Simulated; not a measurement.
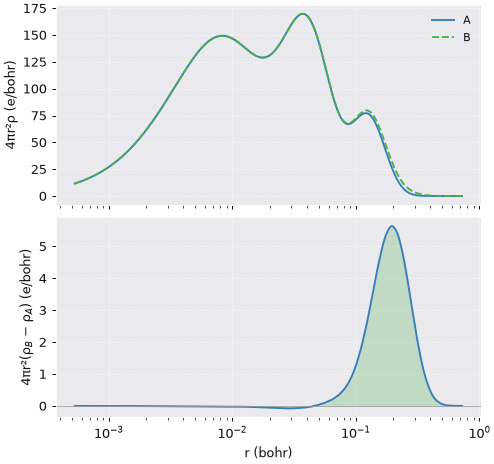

Two charge states of americium were computed: Am⁷⁶⁺ in [Ar] 4f1 (4f5/2: 1); Am⁷⁷⁺ in [Ar]. Computed with the in-house radial solver: Dirac Kohn-Sham, BLYP, spin-unpolarised, spherical densities, finite nucleus.

The plot shows both radial densities and the radial density of run B less that of run A; on the logarithmic r axis, areas aren't charges.

**Which run is A and which is B? Where does the charge move?**

A is Am⁷⁷⁺ in [Ar]; B is Am⁷⁶⁺ in [Ar] 4f1 (4f5/2: 1). B holds 1.0 electrons more than A where the difference is positive (most at r = 0.19 bohr) and hardly less anywhere, a net change of +1. The energy of B less that of A is −5212 eV.

Of two timed runs behind this, the shorter took 0.05 s of wall time and the longer 0.07 s, on one thread (processor not recorded).
